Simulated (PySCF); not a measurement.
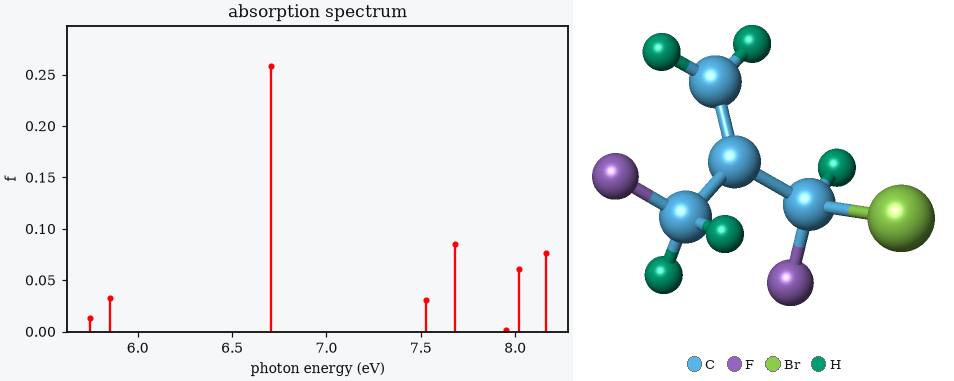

Computed absorption of C₄H₅BrF₂, SMILES C=C(CF)[C@H](F)Br. Vertical TDDFT excitations, ωB97X-D/def2-SVPD in PySCF, at a GFN2-xTB geometry (no frequency check), gas phase. Only the first 8 singlet excitations are included.

### Does any vertical transition fall in the visible?

No singlet lies below 3.1 eV (beyond 400 nm), so at this level no vertical transition falls in the visible.

### List the transitions behind the spectrum.

```
state  E (eV)  λ (nm)      f          main character
   S1    5.74     216  0.013    HOMO−1 → LUMO (66 %)
   S2    5.85     212  0.033      HOMO → LUMO (40 %)
   S3    6.70     185  0.258    HOMO−2 → LUMO (60 %)
   S4    7.53     165  0.030    HOMO−3 → LUMO (41 %)
   S5    7.68     161  0.086    HOMO → LUMO+1 (70 %)
   S6    7.95     156  0.001  HOMO−1 → LUMO+1 (48 %)
   S7    8.02     155  0.060    HOMO → LUMO+2 (70 %)
   S8    8.16     152  0.077    HOMO−4 → LUMO (54 %)
```

Note: the tight-binding geometry is rougher than a DFT one and adds to the error; spin-orbit coupling is left out, and with Br it can shift these levels and split any degenerate set; one conformer of a flexible molecule; core orbitals are frozen in the response.

Run time: the TDDFT wB97X-D/def2-SVPD run behind this (12 atoms in its input) needed 81 s on one thread (processor not recorded).
